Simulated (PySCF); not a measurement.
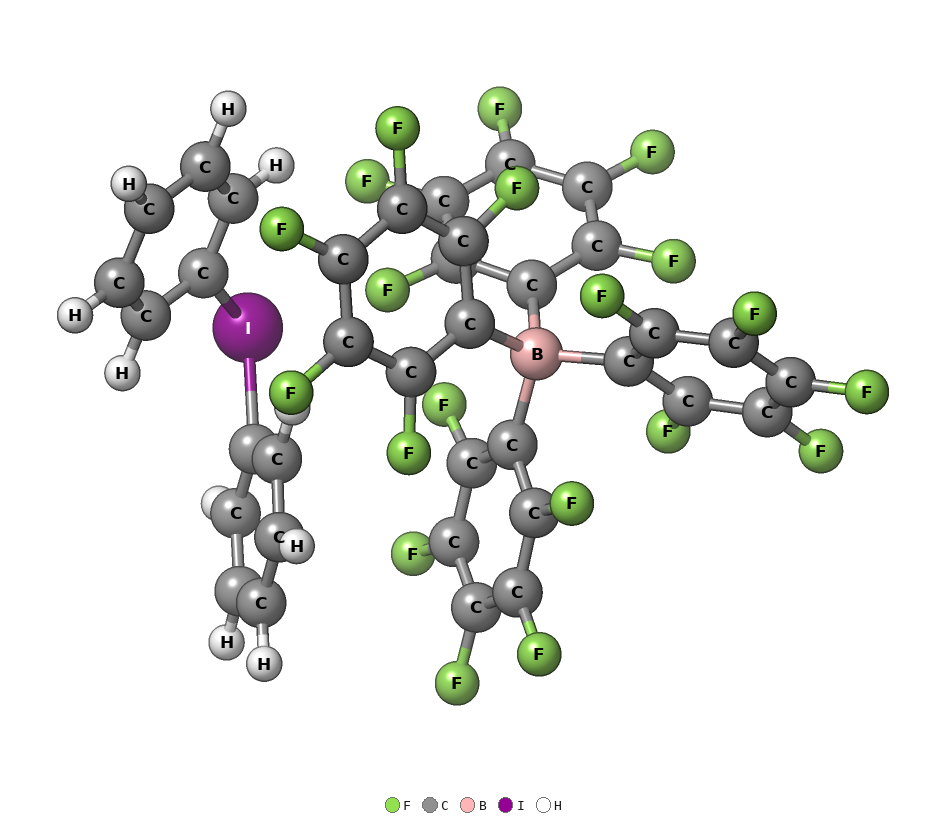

The computed structure is the end point of a GFN2-xTB optimisation. No frequency run is at hand to confirm it as a minimum. Method: KT3/pcSseg-1 (def2-SVP on I), gas phase, core potentials on I (PySCF 2.14.0).

**Estimate the dipole moment.**

18.29 D.

**What is the LUMO energy (Kohn–Sham orbital)?**

−4.52 eV.

**What is the HOMO energy (Kohn–Sham orbital)?**

−5.29 eV.

The geometry is semi-empirical. Around B, I such bond lengths and angles can be off by a tenth of an ångström or more and by several degrees, and values that hang on the shape move with them.

Timing: the KT3/pcSseg-1 I:def2-SVP NMR shielding run behind this (68 atoms in its input) needed 2.5 min (wall time) on 8 threads of Arm Neoverse N1, with a peak memory of 4.9 GiB. The host was shared with other jobs.
